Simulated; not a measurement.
**B₃Ru₅: density, localisation and related maps**

Input file:

```
crystal:
  lattice:
    - [2.809305543, 0.0, 0.0]
    - [-1.4046527715, 2.4329299672, 0.0]
    - [0.0, 0.0, 13.1066767382]
  atoms:
    - { symbol: B, position: [0.0, 0.0, 0.5] }
    - { symbol: B, position: [0.0, 0.0, 0.1119392952] }
    - { symbol: B, position: [0.0, 0.0, 0.8880607048] }
    - { symbol: Ru, position: [0.6666666667, 0.3333333333, 0.3903694734] }
    - { symbol: Ru, position: [0.6666666667, 0.3333333333, 0.6096305266] }
    - { symbol: Ru, position: [0.3333333333, 0.6666666667, 0.0] }
    - { symbol: Ru, position: [0.3333333333, 0.6666666667, 0.7805803386] }
    - { symbol: Ru, position: [0.3333333333, 0.6666666667, 0.2194196614] }
basis:
  ecutwfc: 420
kpoints:
  mp_grid: { grid: [12, 12, 4] }
  band_path:
    path:
      - [[0.0, 0.0, 0.0], [0.5, 0.0, 0.0], [0.33333333, 0.33333333, 0.0], [0.0, 0.0, 0.0], [0.0, 0.0, 0.5], [0.5, 0.0, 0.5], [0.33333333, 0.33333333, 0.5], [0.0, 0.0, 0.5]]
      - [[0.5, 0.0, 0.5], [0.5, 0.0, 0.0]]
      - [[0.33333333, 0.33333333, 0.5], [0.33333333, 0.33333333, 0.0]]
    npoints: 14
hamiltonian:
  xc: pbe
scf:
  occupations: { method: gaussian, width: 0.1 }
  n_extra_bands: 20
output:
  forces: true
  stress: true
  eigenvalues: true
  populations: true
  dos: { projected: true, de: 0.02, nscf_kmesh: { grid: [15, 15, 5] } }
  bader: true
  write_density: true
  write_potential: true
  elf: true
  volumetric_format: npy
```

Run with:

```sh
dft run input.yaml --threads 1 --pin off --max-ram 2560MiB --backend cpu --events-out ev --progress --plain --runs-dir out
```

Below, planes, directions and counts refer to the conventional cell (a = 2.81 Å, b = 2.81 Å, c = 13.11 Å, α = 90.00°, β = 90.00°, γ = 120.00°).

Space group P-6m2; a generated structure, not necessarily the stable one; computed without spin polarisation.

Level of theory: DFT PBE, scalar-relativistic, plane waves, PAW.

Core electrons are frozen (PAW), and the valence fields are smoothed inside the atomic spheres.

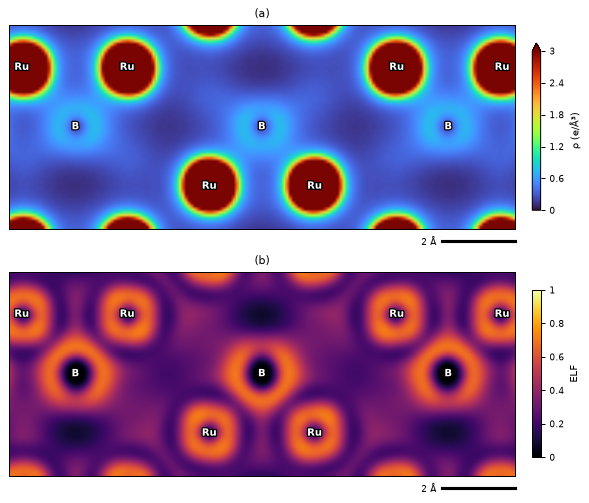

Figure 1. (a) valence pseudo-density; (b) ELF on the (110) plane of the conventional cell.

### Read the bonding off the picture.

Atoms in the plane: B and Ru. B–Ru (2.15 Å): ρ at the midpoint is about 0.72 e/Å³, with its minimum of 0.62 e/Å³ about 0.9 Å from B; the ELF peaks at about 0.70 in the valence shell of B, 0.7 Å from its nucleus, and is about 0.35 at the midpoint. Between the atoms the lowest density in this plane is 0.12 e/Å³. The features right at Ru lie inside the PAW spheres, where the map follows smoothed inner orbitals and isn't to be read closely.

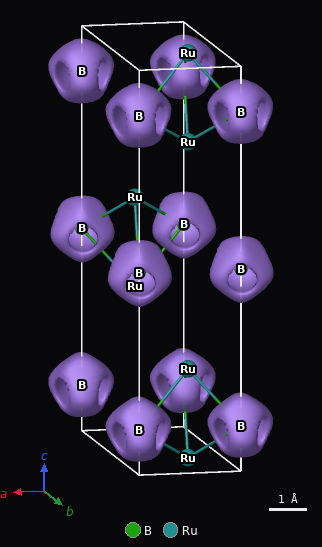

Figure 2. Isosurface of the electron localisation function at 0.6 (purple), seen at an oblique angle. Core shells and regions of very low density are left out. Sticks mark near contacts.

### What do the ELF domains correspond to?

The ELF exceeds this value in three regions wrapped around B (the valence shell of each), counted in one cell of 8 atoms. Regions shared between cells count once.

### How much charge does the calculation move between the atoms?

Very little charge moves. Bader charges: B −0.03 and Ru +0.02 e.

### Metal or insulator at this level of theory?

It is gapless in this calculation (a metal or semimetal).

Run time: the PBE single point behind this (8 atoms in its input) took 3 min of wall time on one thread of Intel Xeon at 2.7 GHz, with a peak memory of 0.69 GiB. The host was shared, so the time is rough. The program was a development build.
